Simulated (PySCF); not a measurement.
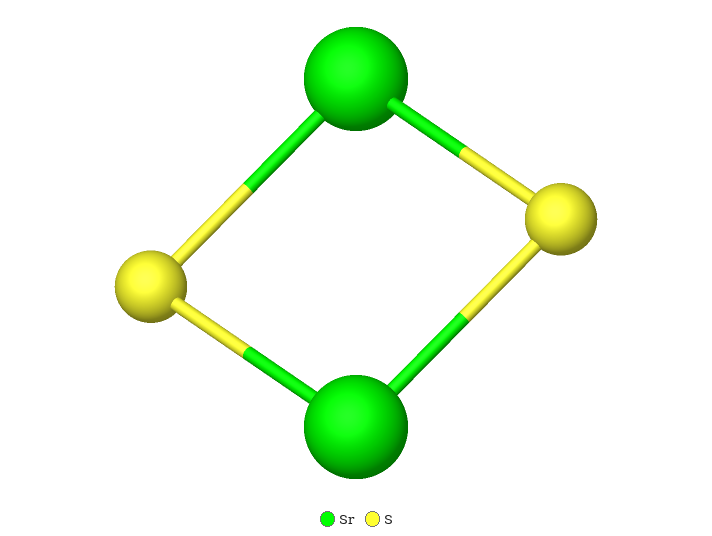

Harmonic vibrations computed with RKS-based PBE0, Sr def2-TZVP with ECP28, S def2-TZVP; scalar-relativistic core potentials; density fitting (PySCF 2.14.0) at a stationary point of the same level.

Q: How many imaginary frequencies does it have?

A: A minimum: no imaginary frequency, and the lowest mode lies at 89 cm⁻¹.

Q: List the wavenumbers.

A: 6 modes: 89, 143, 235, 297, 298, 301 cm⁻¹.

Time and hardware: the PySCF run behind this (4 atoms in its input) took 68 s of wall time on 2 threads of Arm Neoverse V1. The host was shared with other jobs, which can slow a run.
